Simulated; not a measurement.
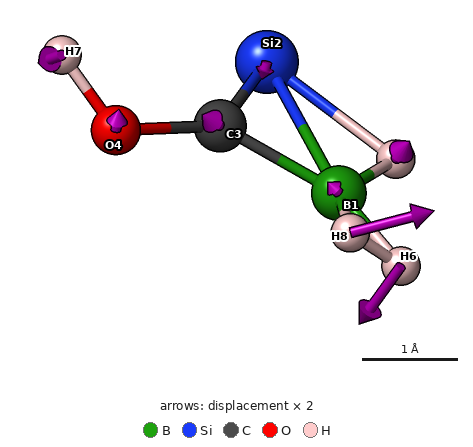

This is a relaxation of CH$_{4}$BOSi (charge +1). The starting structure is drawn; purple arrows show the displacements, 2 times their true length. The two geometries are superimposed by the best rigid fit.

The picture is a ball-and-stick view, seen from a free direction.



Method: RKS PBE-D4/def2-SVP. Set-up: force threshold 0.03 eV/Å; at most 250 steps.

> Atoms of which element are displaced furthest, and by how much?

Hydrogen: up to 0.47 Å, against 0.18 Å for carbon.

> What did the optimiser do to the structure, and how much energy did it gain?

The atom that moves furthest after the best rigid fit is an H atom (0.47 Å). Largest moves by element: H 0.47 Å, C 0.18 Å, O 0.14 Å, Si 0.10 Å, B 0.10 Å. Some distances before and after: H–H 0.778 → 1.066 Å, B–H 1.150 → 1.284 Å, C–O 1.429 → 1.302 Å, C–Si 1.770 → 1.888 Å. Bond angles that change, for instance: H–B–H 146.0° → 115.3°, Si–B–H 163.9° → 145.8°, C–B–H 105.8° → 121.1°. The energy falls by 29.0 kcal/mol in 8 geometry steps. Largest force component: 6.1 eV/Å at the start, 0.015 eV/Å at the end.

Timing: a run of the calculation behind this (8 atoms in its input) took 15 s on 2 threads of Intel Xeon Platinum 8259CL. Command: `dft run in.yaml --threads 2 --pin off --events-out ev --progress --plain --max-ram 4352MiB`. The host was shared, so the time is rough. The program was a development build.
